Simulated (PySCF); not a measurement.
**Run report: C$_{5}$H$_{14}$Si, NMR shielding calculation**

The run: NMR shielding calculation of C$_{5}$H$_{14}$Si, SMILES CCCCC[SiH3]. Method and program: GIAO PBE0/pcSseg-1 NMR shielding, non-relativistic, gas phase (PySCF 2.14.0).

The geometry comes from this level: GFN2-xTB, MD frame at 425 fs, 300 K. It belongs to a series of runs on one base structure; here: MD frame at 425 fs, 300 K. Figures and captions count atoms from 1; the log counts them from 0 in places.

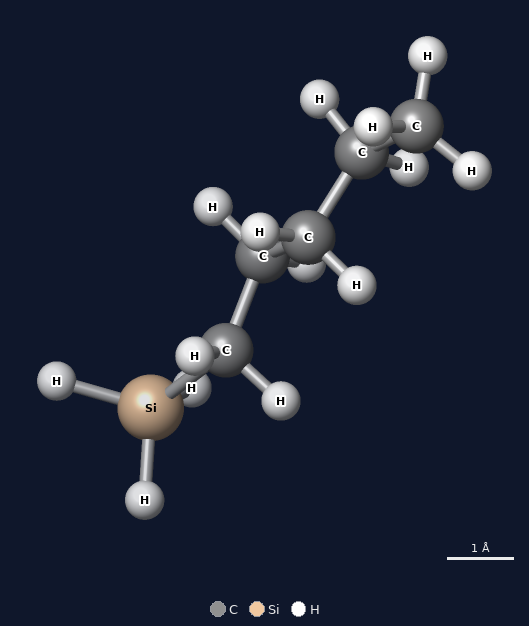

*The structure as given in the input (ball-and-stick view, seen at a tilt).*

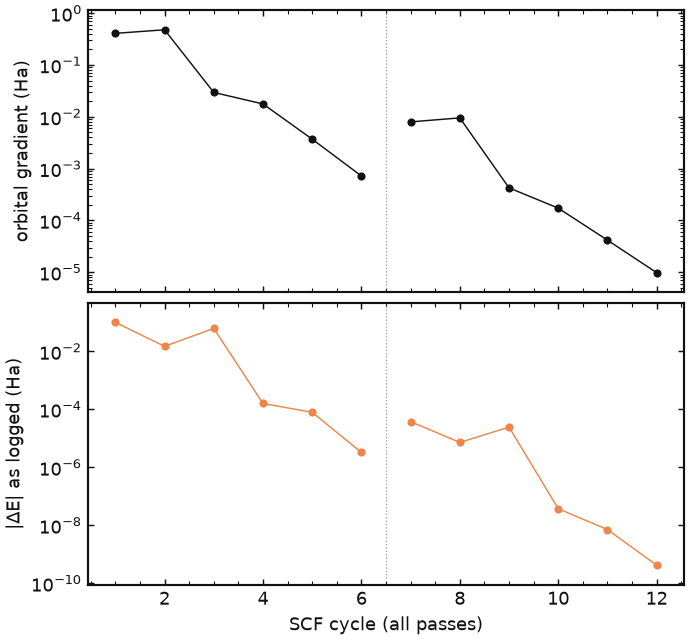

*Convergence of the self-consistent field: orbital gradient and size of the energy change against the SCF cycle. The dotted line marks the change from a coarse to the final integration grid.*

The first 6 cycles use a coarse grid, the final grid takes over at cycle 7, and the field converges after 12 cycles in all.

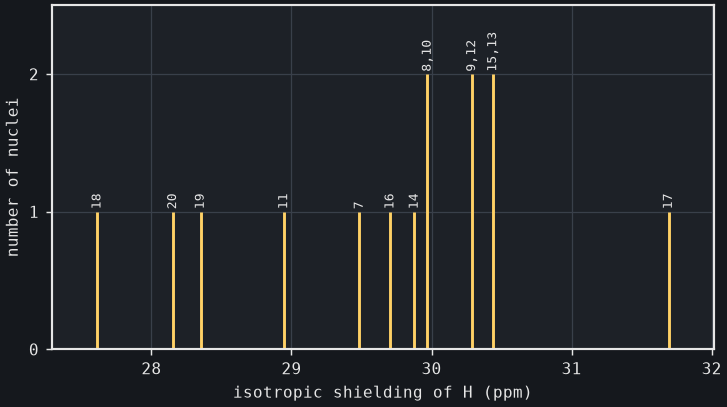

*Isotropic shieldings of the hydrogen nuclei in this fixed geometry, labelled by atom number; shielding grows to the right, so chemical shift grows to the left.*

The least shielded is H18 (27.6 ppm), the most shielded H17 (31.7 ppm).

The input and output of the run follow.

### Input
```
{"job": {"kind": "nmr", "xc": "PBE0", "basis": "pcSseg-1", "pop": false}, "charge": 0, "multiplicity": 1}
C     -3.260400    -0.874900     1.236500
C     -2.022100     0.026600     1.207000
C     -0.765800    -0.586900     0.565200
C      0.397400     0.433600     0.715200
C      1.641600    -0.385900     0.284400
Si     3.408800     0.378800     0.070900
H     -4.077500    -0.151300     1.370100
H     -3.112000    -1.670900     1.971700
H     -3.439300    -1.269000     0.210500
H     -2.219800     1.017200     0.780300
H     -1.700000     0.230100     2.299100
H     -0.643100    -1.528000     1.098600
H     -0.934300    -0.828300    -0.479200
H      0.642700     0.726000     1.746000
H      0.193400     1.298100     0.098600
H      1.819100    -1.303100     0.965800
H      1.433600    -0.924200    -0.600400
H      3.638700     1.129900    -1.194600
H      4.428300    -0.619700     0.009400
H      3.544500     1.217000     1.234100
```

The first line tells a small driver script what to run in PySCF; the rest is the geometry in Å.

Launched with:
```bash
OMP_NUM_THREADS=1 python <driver script> task.json out
```

### Output
```
coarse grid: 15736 points
cycle   1  E = -487.9262927532  dE =  9.997e-02  |g| = 4.085e-01  |ddm| = 3.670e+00
cycle   2  E = -487.9113906722  dE =  1.490e-02  |g| = 4.779e-01  |ddm| = 8.152e-01
cycle   3  E = -487.9731677151  dE = -6.178e-02  |g| = 2.954e-02  |ddm| = 4.648e-01
cycle   4  E = -487.9733262214  dE = -1.585e-04  |g| = 1.773e-02  |ddm| = 4.486e-02
cycle   5  E = -487.9734049637  dE = -7.874e-05  |g| = 3.704e-03  |ddm| = 1.750e-02
cycle   6  E = -487.9734082040  dE = -3.240e-06  |g| = 7.216e-04  |ddm| = 3.630e-03
final grid: 143176 points
cycle   7  E = -488.0099975908  dE = -3.763e-05  |g| = 7.991e-03  |ddm| = 2.990e-02
cycle   8  E = -488.0099903945  dE =  7.196e-06  |g| = 9.530e-03  |ddm| = 1.579e-02
cycle   9  E = -488.0100146366  dE = -2.424e-05  |g| = 4.254e-04  |ddm| = 8.719e-03
cycle  10  E = -488.0100146735  dE = -3.698e-08  |g| = 1.730e-04  |ddm| = 5.595e-04
cycle  11  E = -488.0100146806  dE = -7.078e-09  |g| = 4.169e-05  |ddm| = 1.599e-04
cycle  12  E = -488.0100146810  dE = -4.165e-10  |g| = 9.829e-06  |ddm| = 5.051e-05
converged SCF energy = -488.0100146810

GIAO shielding tensors (ppm)
atom      isotropic    diamagn.    paramagn.     s11        s22        s33       span
  0 C      168.145     248.187     -80.041    154.404    164.535    185.497     31.093
  1 C      148.098     249.501    -101.403    131.382    146.246    166.666     35.284
  2 C      141.201     249.600    -108.399    117.223    131.020    175.362     58.139
  3 C      156.132     247.572     -91.440    141.187    149.531    177.677     36.490
  4 C      171.468     251.634     -80.166    152.806    166.305    195.292     42.486
  5 Si     425.821     879.128    -453.307    375.969    420.643    480.852    104.883
  6 H       29.485      26.189       3.296     24.330     27.678     36.447     12.117
  7 H       29.956      27.924       2.032     25.711     28.264     35.894     10.183
  8 H       30.267      29.066       1.200     26.207     28.982     35.610      9.403
  9 H       29.986      32.819      -2.833     24.897     31.102     33.958      9.061
 10 H       28.946      31.058      -2.112     24.187     30.060     32.591      8.404
 11 H       30.309      34.907      -4.597     26.122     32.175     32.631      6.509
 12 H       30.458      34.664      -4.206     26.695     31.007     33.673      6.978
 13 H       29.878      32.878      -3.000     25.005     30.419     34.210      9.205
 14 H       30.418      33.651      -3.233     25.863     30.553     34.838      8.975
 15 H       29.704      30.984      -1.280     24.242     29.905     34.967     10.724
 16 H       31.692      34.737      -3.045     26.271     32.568     36.239      9.968
 17 H       27.613      28.232      -0.619     24.314     25.757     32.769      8.455
 18 H       28.351      28.803      -0.453     24.737     26.310     34.005      9.267
 19 H       28.153      28.710      -0.557     24.576     26.623     33.259      8.683
```

### Key numbers

| quantity | value |
| --- | --- |
| outcome | converged |
| total energy | −488.010015 hartree |
| HOMO | −7.92 eV |
| LUMO | 0.93 eV |
| dipole moment | 0.83 D |
| isotropic shielding, C | 141.2 to 171.5 ppm |
| isotropic shielding, Si | 425.8 ppm |
| isotropic shielding, H | 27.6 to 31.7 ppm |
| hardware | 1 CPU thread, shared host |
| wall time | 61 s |
| peak memory | 0.85 GiB |

Hardware used: one thread of Intel Xeon at 2.5 GHz. The machine was shared with other jobs.
